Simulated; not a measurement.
## Scatterers in a linear Se chain

Wanted: T(E), conductance and thermopower of the chain with each of a few defects.

Method: DFT LDA, plane waves, PAW; relaxation of a chain's period, in the first sound run; inputs show where later runs differ.

**1. Set-up**

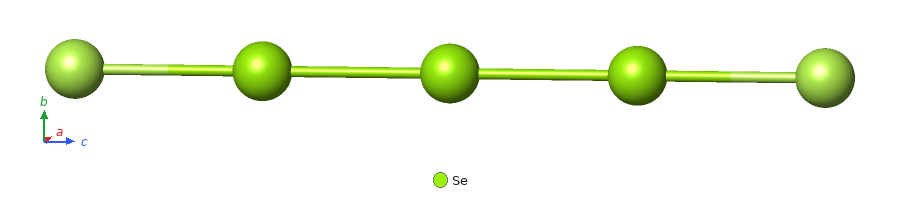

The starting structure, seen from the side, with the c axis across the page (selenium green). 1×1×2 cells are drawn. Some periodic images of atoms are drawn too.

The cell holds 1 atom: 1 Se. Its edges and angles: a = 7.500 Å, b = 7.500 Å, c = 2.232 Å, α = 90.0°, β = 90.0°, γ = 90.0°. Vacuum lies along a and b. The structure's axis is c.

**2. Relaxing the period**

Band widths follow the bond lengths, so the chain is relaxed first. The atoms and the third cell vector are free; the box across stays fixed as vacuum. Moments are seeded so that a magnetic state can form if it lies lower. A Fermi-Dirac smearing is set since the result may be a metal. The pressure printed is a third of the stress's trace over the whole box, vacuum included; only the stress along the axis is relaxed.

The input, input.yaml:

```yaml
crystal:
  lattice:
    - [7.5, 0.0, 0.0]
    - [0.0, 7.5, 0.0]
    - [0.0, 0.0, 2.232]
  atoms:
    - { symbol: Se, position: [0.5, 0.5, 0.0], spin: 0.3 }
magnetization:
  spin_polarized: true
kpoints:
  mp_grid: { grid: [1, 1, 36] }
scf:
  occupations: { method: fermi_dirac, width: 0.05 }
hamiltonian:
  xc: lda
relax:
  cell: { fix: [a, b, alpha, beta, gamma] }
  max_steps: 60
```

The run is started by

```
dft run input.yaml --threads 4 --pin off --max-ram 8192MiB --backend cpu --events-out ev --progress --plain --runs-dir out
```

Numbers of over 12 decimals in the logs are rounded to 6 here.

Output:

```text
Engine: dft, aarch64-unknown-linux-gnu
Pseudopotentials: kind: paw
Pseudopotential: Se, paw, valence charge 16, recommended cutoff 420 eV (normal), Se.paw
Functional definition: SPW92
  exchange = slater_x
  correlation = pw_c
Crystal: 1 atoms, lattice volume = 125.550 Å³
Basis set: ecut = 420 eV, 2463 PW (Γ)
Bands: 13, of which v1, the nominal top of the filled ones, is band 8 counted from 1 (7 counted from 0)
Symmetry: 16 space group operations
Space group: P4/mmm (ITA 123), of the structure as read, at distance tolerance 5.0e-5 Å
Magnetic group: BNS 123.339 (UNI 999), of the structure as read, at distance tolerance 5.0e-5 Å
k-points: 19 of 36
Non-local potential: Se, projectors of the file, l = 0: 2, l = 1: 2, l = 2: 3, l = 3: 1
PAW form: soft (Blöchl's): semilocal exchange-correlation on the pseudo side does not see the compensation charge
PAW frozen core: Se, regenerated for the run's functional, and the local potential with it (the file was generated under x = pbe(κ = 0.804, μ = 0.219515), c = pbe(β = 0.066725))
PAW one-centre angular grid: Se, 590 points (default); XC on 64 Gauss nodes
Initial density: superposition of atomic densities (neutral atoms: chi_scale 0, normalization atom)
Starting moments: Σ|m| = 0.3 μB on 1 of 1 site
Initial wavefunctions: pseudopotential atomic-orbital guess
Functional: x = slater, c = lda
iter 1 solved again at ethr=1.95e-4 eV; its pass at ethr=3.10e-3 eV (dr2=3.12e-2 eV) is discarded
SCF iter   1: F=—  HF=-5382.329963 eV  |F-HF|=—  |Δ(HF+E_count)|=         —  Δρ=1.11e-2 (↑1.11e-2 ↓1.05e-2)  dr2=3.13e-2  dr2_m=1.29e-1  M=0.037 μB ∫|m|=0.038 μB  β_m=0.30  ethr=1.95e-4  ⟨swp⟩=1.1  Hψ=3866  notcnv=0
preconditioner: auto → Resta (q_TF=auto, 1.935 Å⁻¹)  ε∞=1.4  [insulator: Δε(μ)=0.350 eV  Ē_g=11.419 eV  σ=0.050 eV  W_gap=0.58  n_scr=20 (ndim 8)  ℏωp=7.4 eV  f_vac=0.711  D(μ)=0.72/eV (n_scr^D=4)  ε∞_Penn≈1.4  vacuum switching on, ρ_ref=9.5e-3 e/Å³]
spin=Collinear: Resta preconditioning applied to the charge; magnetization (m = ρ↑ − ρ↓) channel mixes plain (no charge-response kernel on spin).
SCF iter   2: F=—  HF=-5382.329884 eV  |F-HF|=—  |Δ(HF+E_count)|=   7.95e-5  Δρ=7.77e-3 (↑7.77e-3 ↓7.32e-3)  dr2=1.16e-2  dr2_m=6.34e-2  M=0.031 μB ∫|m|=0.032 μB  β_m=0.30  ethr=1.95e-4  ⟨swp⟩=2.2  Hψ=644  notcnv=0
SCF iter   3: F=—  HF=-5382.330763 eV  |F-HF|=—  |Δ(HF+E_count)|=   8.79e-4  Δρ=5.31e-3 (↑5.31e-3 ↓5.14e-3)  dr2=3.01e-4  dr2_m=3.13e-2  M=0.025 μB ∫|m|=0.026 μB  β_m=0.30  ethr=7.27e-5  ⟨swp⟩=2.0  Hψ=784  notcnv=0
SCF iter   4: F=—  HF=-5382.332659 eV  |F-HF|=—  |Δ(HF+E_count)|=   1.90e-3  Δρ=3.69e-3 (↑3.64e-3 ↓3.69e-3)  dr2=2.10e-5  dr2_m=1.54e-2  M=0.021 μB ∫|m|=0.021 μB  β_m=0.30  ethr=1.88e-6  ⟨swp⟩=2.0  Hψ=884  notcnv=0
SCF iter   5: F=—  HF=-5382.333631 eV  |F-HF|=—  |Δ(HF+E_count)|=   9.72e-4  Δρ=2.60e-3 (↑2.56e-3 ↓2.60e-3)  dr2=3.98e-6  dr2_m=7.64e-3  M=0.017 μB ∫|m|=0.017 μB  β_m=0.30  ethr=1.31e-7  ⟨swp⟩=1.8  Hψ=663  notcnv=0
SCF iter   6: F=—  HF=-5382.334133 eV  |F-HF|=—  |Δ(HF+E_count)|=   5.02e-4  Δρ=1.82e-3 (↑1.81e-3 ↓1.82e-3)  dr2=1.36e-7  dr2_m=3.79e-3  M=0.014 μB ∫|m|=0.014 μB  β_m=0.30  ethr=2.49e-8  ⟨swp⟩=2.0  Hψ=802  notcnv=0
SCF iter   7: F=—  HF=-5382.334399 eV  |F-HF|=—  |Δ(HF+E_count)|=   2.67e-4  Δρ=1.28e-3 (↑1.28e-3 ↓1.28e-3)  dr2=2.74e-8  dr2_m=1.88e-3  M=0.011 μB ∫|m|=0.011 μB  β_m=0.30  ethr=6.25e-10  ⟨swp⟩=4.9  Hψ=1557  notcnv=0
Mixer restart at iter 7: flushing history
spin-set hold released at iteration 7 (site moments contracting): the magnetisation degrees of freedom join the quasi-Newton model from the next iteration; the mixer history was flushed
SCF iter   8: F=—  HF=-5382.334543 eV  |F-HF|=—  |Δ(HF+E_count)|=   1.44e-4  Δρ=9.03e-4 (↑9.03e-4 ↓9.03e-4)  dr2=1.52e-8  dr2_m=9.39e-4  M=0.009 μB ∫|m|=0.009 μB  β_m=0.65  ethr=1.71e-10  ⟨swp⟩=4.7  Hψ=1470  notcnv=0
SCF iter   9: F=—  HF=-5382.334721 eV  |F-HF|=—  |Δ(HF+E_count)|=   1.78e-4  Δρ=6.01e-5 (↑6.01e-5 ↓5.97e-5)  dr2=2.52e-9  dr2_m=4.13e-6  M=0.002 μB ∫|m|=0.002 μB  β_m=0.82  ethr=9.53e-11  ⟨swp⟩=5.4  Hψ=1709  notcnv=0
SCF iter  10: F=—  HF=-5382.334725 eV  |F-HF|=—  |Δ(HF+E_count)|=   4.51e-6  Δρ=2.72e-5 (↑2.70e-5 ↓2.72e-5)  dr2=8.20e-10  dr2_m=8.43e-7  M=0.001 μB ∫|m|=0.001 μB  β_m=0.91  ethr=1.58e-11  ⟨swp⟩=4.7  Hψ=1504  notcnv=0
SCF iter  11: F=—  HF=-5382.334726 eV  |F-HF|=—  |Δ(HF+E_count)|=   1.30e-6  Δρ=2.47e-6 (↑2.47e-6 ↓1.96e-6)  dr2=3.71e-9  dr2_m=5.11e-9  M=0.000 μB ∫|m|=0.000 μB  β_m=0.86  ethr=5.12e-12  ⟨swp⟩=4.6  Hψ=1445  notcnv=0
SCF iter  12: F=—  HF=-5382.334726 eV  |F-HF|=—  |Δ(HF+E_count)|=  7.20e-10  Δρ=7.43e-7 (↑5.67e-7 ↓7.43e-7)  dr2=4.82e-10  dr2_m=4.22e-10  M=0.000 μB ∫|m|=0.000 μB  β_m=0.79  ethr=5.12e-12  ⟨swp⟩=3.3  Hψ=1279  notcnv=0
SCF iter  13: F=-5382.334726 eV  HF=-5382.334726 eV  |F-HF|=5.00e-11  |Δ(HF+E_count)|=  4.37e-10  Δρ=1.15e-7 (↑9.16e-8 ↓1.15e-7)  dr2=1.38e-11  dr2_m=1.02e-11  M=0.000 μB ∫|m|=0.000 μB  ethr=3.01e-12  ⟨swp⟩=3.0  Hψ=1188  notcnv=0
WARN: the starting moments were not kept: the SCF closed with an absolute magnetisation of 4.3e-6 μB, where they sum to 0.3 μB in size (1 site). That is at most 0.1 of that sum. Measured as dr2_m measures the in/out step, that magnetisation stands 4.3e-12 eV from none, at or under the dr2_threshold of 1.0e-7 eV: it is no larger than a step whose dr2_m would equal this threshold. The system may hold no moment; this SC [...]
SCF 1 converged in 13 iterations: F = -5382.334726 eV  dr2 = 1.38e-11
  greatest PAW one-centre occupation: 1.000 electrons in one spin orbital (limit 2), on the Se atom at site 0 (counted from 0), in its partial waves of l = 2
relax step   1: F+E_penalty+E_count = -5382.33472637 eV  Δ(F+E_penalty+E_count) = +0.000e0 eV  max|allowed force component| = 0.000e0 eV/Å  Δτ_max = 0.0000 Å  P = +1.802 GPa  Ω = 125.550 Å³  fix = [a, b, alpha, beta, gamma]  reactions: a +0.077, b +0.077 GPa  (13 SCF iters, dr2 threshold 1.00e-7 eV, accepted)
Crystal: 1 atoms, lattice volume = 130.428 Å³
Basis set: ecut = 420 eV, 2527 PW (Γ)
Initial density: handed on by an earlier stage of this run
Starting moments: Σ|m| = 0.3 μB on 1 of 1 site; this step starts from the density that it was given
Initial wavefunctions: those handed on with the density
iter 1 solved again at ethr=4.47e-5 eV; its pass at ethr=3.10e-3 eV (dr2=7.16e-3 eV) is discarded
SCF iter   1: F=—  HF=-5382.424663 eV  |F-HF|=—  |Δ(HF+E_count)|=         —  Δρ=1.12e-3 (↑8.62e-4 ↓1.12e-3)  dr2=7.56e-3  dr2_m=1.25e-4  M=-0.002 μB ∫|m|=0.002 μB  β_m=0.30  ethr=4.47e-5  ⟨swp⟩=1.7  Hψ=3524  notcnv=0
[...]
SCF iter   4: F=-5382.423038 eV  HF=-5382.423038 eV  |F-HF|=1.91e-8  |Δ(HF+E_count)|=   1.67e-8  Δρ=4.83e-6 (↑4.83e-6 ↓3.79e-6)  dr2=1.85e-8  dr2_m=1.49e-8  M=-0.000 μB ∫|m|=0.000 μB  β_m=0.69  ethr=6.25e-10  ⟨swp⟩=4.1  Hψ=1506  notcnv=0
iter 5 did not close the SCF: its close was put off for a magnetic moment that had not settled (scf_convergence_deferred on its scf_iter line)
SCF iter   5: F=-5382.423038 eV  HF=-5382.423038 eV  |F-HF|=6.65e-10  |Δ(HF+E_count)|=   2.14e-8  Δρ=7.84e-7 (↑7.84e-7 ↓6.47e-7)  dr2=2.67e-10  dr2_m=5.05e-10  M=-0.000 μB ∫|m|=0.000 μB  β_m=0.75  ethr=1.16e-10  ⟨swp⟩=1.7  Hψ=1507  notcnv=0
iter 6 did not close the SCF: its close was put off for a magnetic moment that had not settled (scf_convergence_deferred on its scf_iter line)
SCF iter   6: F=-5382.423038 eV  HF=-5382.423038 eV  |F-HF|=5.37e-11  |Δ(HF+E_count)|=  7.99e-10  Δρ=2.43e-7 (↑2.43e-7 ↓2.22e-7)  dr2=2.40e-12  dr2_m=6.37e-11  M=-0.000 μB ∫|m|=0.000 μB  β_m=0.88  ethr=1.67e-12  ⟨swp⟩=1.1  Hψ=1297  notcnv=0
SCF iter   7: F=-5382.423038 eV  HF=-5382.423038 eV  |F-HF|=9.09e-13  |Δ(HF+E_count)|=  8.82e-11  Δρ=3.92e-8 (↑3.24e-8 ↓3.92e-8)  dr2=1.83e-13  dr2_m=1.46e-12  M=-0.000 μB ∫|m|=0.000 μB  ethr=1.00e-12  ⟨swp⟩=1.3  Hψ=1227  notcnv=0
the starting moments were not kept: the SCF closed with an absolute magnetisation of 1.7e-6 μB, where they sum to 0.3 μB in size (1 site). That is at most 0.1 of that sum. Measured as dr2_m measures the in/out step, that magnetisation stands 7.2e-13 eV from none, at or under the dr2_threshold of 1.0e-7 eV: it is no larger than a step whose dr2_m would equal this threshold.
SCF 3 converged in 7 iterations: F = -5382.423038 eV  dr2 = 1.83e-13
relax step   3: F+E_penalty+E_count = -5382.42303818 eV  Δ(F+E_penalty+E_count) = -1.990e-3 eV  max|allowed force component| = 0.000e0 eV/Å  Δτ_max = 0.0000 Å  P = +0.101 GPa  Ω = 131.190 Å³  energy of the carried Pulay correction = -2.132e-4 eV  fix = [a, b, alpha, beta, gamma]  reactions: a +0.079, b +0.079 GPa  (7 SCF iters, dr2 threshold 1.00e-7 eV, accepted)
[...]
relax step   4: F+E_penalty+E_count = -5382.42312192 eV  Δ(F+E_penalty+E_count) = -8.374e-5 eV  max|allowed force component| = 0.000e0 eV/Å  Δτ_max = 0.0000 Å  P = +0.055 GPa  Ω = 131.385 Å³  energy of the carried Pulay correction = -2.203e-4 eV  fix = [a, b, alpha, beta, gamma]  reactions: a +0.079, b +0.079 GPa  (6 SCF iters, dr2 threshold 5.20e-8 eV, accepted)
Initial wavefunctions: pseudopotential atomic-orbital guess (no wavefunctions were taken with the density)
iter 1 solved again at ethr=1.39e-7 eV; its pass at ethr=3.10e-3 eV (dr2=2.22e-5 eV) is discarded
SCF iter   1: F=—  HF=-5382.419446 eV  |F-HF|=—  |Δ(HF+E_count)|=         —  Δρ=1.91e-4 (↑1.91e-4 ↓1.91e-4)  dr2=5.24e-6  dr2_m=1.48e-12  M=-0.000 μB ∫|m|=0.000 μB  β_m=0.30  ethr=1.39e-7  ⟨swp⟩=3.2  Hψ=4334  notcnv=0
preconditioner: auto → Resta (q_TF=auto, 1.921 Å⁻¹)  ε∞=1.4  [insulator: Δε(μ)=0.376 eV  Ē_g=12.712 eV  σ=0.050 eV  W_gap=0.75  n_scr=20 (ndim 8)  ℏωp=7.9 eV  f_vac=0.718  D(μ)=0.85/eV (n_scr^D=4)  ε∞_Penn≈1.4  vacuum switching on, ρ_ref=1.2e-2 e/Å³]
spin=Collinear: Resta preconditioning applied to the charge; magnetization (m = ρ↑ − ρ↓) channel mixes plain (no charge-response kernel on spin).
SCF iter   2: F=—  HF=-5382.421123 eV  |F-HF|=—  |Δ(HF+E_count)|=   1.68e-3  Δρ=1.34e-4 (↑1.34e-4 ↓1.34e-4)  dr2=2.10e-6  dr2_m=9.60e-13  M=-0.000 μB ∫|m|=0.000 μB  β_m=0.54  ethr=3.27e-8  ⟨swp⟩=1.8  Hψ=558  notcnv=0
SCF iter   3: F=—  HF=-5382.423136 eV  |F-HF|=—  |Δ(HF+E_count)|=   2.01e-3  Δρ=2.55e-5 (↑2.55e-5 ↓2.55e-5)  dr2=1.18e-7  dr2_m=2.15e-13  M=-0.000 μB ∫|m|=0.000 μB  β_m=0.66  ethr=1.32e-8  ⟨swp⟩=2.7  Hψ=834  notcnv=0
SCF iter   4: F=—  HF=-5382.423321 eV  |F-HF|=—  |Δ(HF+E_count)|=   1.85e-4  Δρ=1.77e-6 (↑1.76e-6 ↓1.77e-6)  dr2=9.31e-9  dr2_m=3.68e-14  M=-0.000 μB ∫|m|=0.000 μB  β_m=0.64  ethr=7.38e-10  ⟨swp⟩=2.4  Hψ=788  notcnv=0
SCF iter   5: F=—  HF=-5382.423323 eV  |F-HF|=—  |Δ(HF+E_count)|=   2.24e-6  Δρ=3.51e-7 (↑3.50e-7 ↓3.51e-7)  dr2=1.10e-9  dr2_m=1.33e-14  M=-0.000 μB ∫|m|=0.000 μB  β_m=0.79  ethr=5.82e-11  ⟨swp⟩=2.2  Hψ=797  notcnv=0
SCF iter   6: F=-5382.423323 eV  HF=-5382.423323 eV  |F-HF|=5.18e-11  |Δ(HF+E_count)|=   5.38e-8  Δρ=2.56e-8 (↑2.56e-8 ↓2.45e-8)  dr2=4.50e-12  dr2_m=1.00e-15  M=-0.000 μB ∫|m|=0.000 μB  ethr=1.00e-12  ⟨swp⟩=4.8  Hψ=1963  notcnv=0
the starting moments were not kept: the SCF closed with an absolute magnetisation of 4.1e-8 μB, where they sum to 0.3 μB in size (1 site). That is at most 0.1 of that sum. Measured as dr2_m measures the in/out step, that magnetisation stands 4.1e-16 eV from none, at or under the dr2_threshold of 1.0e-11 eV: it is no larger than a step whose dr2_m would equal this threshold.
SCF 5 converged in 6 iterations: F = -5382.423323 eV  dr2 = 4.50e-12
relax step   5: F+E_penalty+E_count = -5382.42332346 eV  Δ(F+E_penalty+E_count) = -2.015e-4 eV  max|allowed force component| = 0.000e0 eV/Å  Δτ_max = 0.0000 Å  P = +0.054 GPa  Ω = 131.385 Å³  fix = [a, b, alpha, beta, gamma]  reactions: a +0.079, b +0.079 GPa  stress off target by 4.72e-3 GPa on what of the cell is left free  SCF on the basis re-selected at this cell (its energy is not comparable with the rows above)  (6 SCF iters)
basis re-selected at this cell: Δ(F+E_penalty+E_count) = -2.015e-4 eV, ΔP = -0.001 GPa vs the last step (what re-selecting the basis moved, of the pressure what is left beyond the Pulay correction that the steps carried, after the strain that the cell walked since its last selection, with what the two solves' SCF thresholds leave and, on support functions, any second-order correction that the steps lacked; it is no measure of the basis error at this ecutwfc). The dense FFT grid was sized anew with the basis: this SCF ran on 54×54×16 points, the steps before it on 54×54×15, so part of this shift can come from that change (see relax.cell in the input reference). [rest of the remark cut]
SCF converged after 6 iterations
Magnetization: -0.0000 μB (8.0000 up, 8.0000 down)
Absolute magnetization: 0.0000 μB (∫|ρ↑−ρ↓|, with the PAW one-centre terms)
Spin contamination: 0.0000 ħ² per cell (⟨S²⟩ above its minimum at these occupations)
Per-site moments (μB) at R_I (Å): [(-2.1000210012670574e-8, 0.963488)]
Free energy (F): -5382.423323 eV
Harris-Foulkes:  -5382.423323 eV  (|F-HF|=5.18e-11)
Internal energy: -5382.416817 eV  (E = F + TS)
E sigma→0 (E₀):  -5382.420070 eV
Entropy (-TS):   -0.006507 eV (-6.507 meV/atom)
Fermi energy:    -3.011503 eV
--- Per-component energies (eV) ---
  E_band       = -566.497716
  E_kinetic    = 117.552338
  E_local      = -4937.006945  (includes V_loc(G=0)·N_el)
  E_nonlocal   = -587.889733
  E_hartree    = 2362.669287
  E_xc         = -102.171789
  E_vxc        = -96.606376  (∫ρ·V_xc dr)
  E_paw        = -1827.629182  (= ΣΔE_a)
  E_vpaw       = 212.115198  (= ΣTr[D̂ρ^β])
  E_aug_tail   = -0.000618  (compensation charges beyond the density's cutoff)
  E_ewald      = -410.157536
  E_core_change = 2.217362  (= ΣΔE_core)
  E_smearing   = -0.006507  (= −TS)
  E_closure    = 0.000000  (closes the sum)
  Σ components = -5382.423323   (vs F -5382.423323, Δ=0.00e0)
--- Forces (eV/Å), atoms counted from 1 ---
  atom   1  Se    -0.00000000    -0.00000000     0.00000000
  max |Σ_I F_I| component: 2.78e-28 eV/Å
--- Stress (GPa, compression-positive) ---
        0.079030       0.000000       0.000000
        0.000000       0.079030       0.000000
        0.000000       0.000000       0.004718
  P = ⅓ Tr σ = 0.0543 GPa (0.543 kbar)
--- Relaxed structure (4 steps of the walk, 4 accepted, 1 SCFs on fresh bases) ---
  F+E_penalty+E_count = -5382.42332346 eV   max|allowed force component| = 0.000e0 eV/Å   (the final SCF, on the basis selected at the relaxed cell)
  cell:  # Å, volume = 131.3847 Å³
    - [7.5, 0.0, 0.0]
    - [0.0, 7.5, 0.0]
    - [0.0, 0.0, 2.335728]
  atoms:
    - { symbol: Se, position: [0.500000, 0.500000, 0.0] }
```

It took 10 s on 4 threads of Arm Neoverse V1, shared host; peak memory 0.37 GiB.

The steps of the relaxation:

```csv
step,energy less that of the first step (eV),largest force component (eV/Å),pressure (GPa),volume (Å³)
1,0.0000,0.0000,1.80,125.55
2,-0.0863,0.0000,0.29,130.43
3,-0.0883,0.0000,0.10,131.19
4,-0.0884,0.0000,0.05,131.38
5*,-0.0886,0.0000,0.05,131.38
```

Relaxation steps marked * repeat the geometry before them on a plane-wave basis chosen anew for their cell, so energy and pressure can jump there.

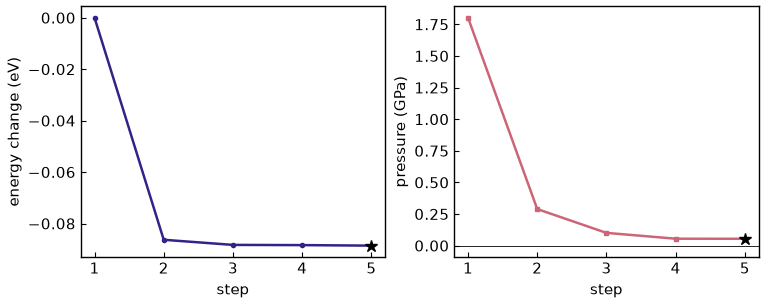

Energy and pressure along the relaxation. Stars mark steps on a basis chosen anew.

```csv
cell as run,before,after,change
c (Å),2.232,2.336,+4.6 %
```

The relaxed structure:

```xyz
1
Lattice="7.5000 0.0000 0.0000 0.0000 7.5000 0.0000 0.0000 0.0000 2.3357" Properties=species:S:1:pos:R:3
Se    3.7500    3.7500    0.0000
```

This step gave:

```yaml
energy_at_zero_smearing: -5382.4201 eV
cell_length_along_the_wire: 2.336 Å
```

The cell's length comes to 2.336 Å with no moment.

(Continued in part 2 of 4.)

[Logs are printed without paths, hosts, clocks, repeated set-up lines and the standing remarks that a program may print on its own settings, such as how far it seeks lower states.]

[Hosts, paths, dates, database ids (printed as entryN), source tags and the programs' standing remarks are cut or masked in the printed files.]
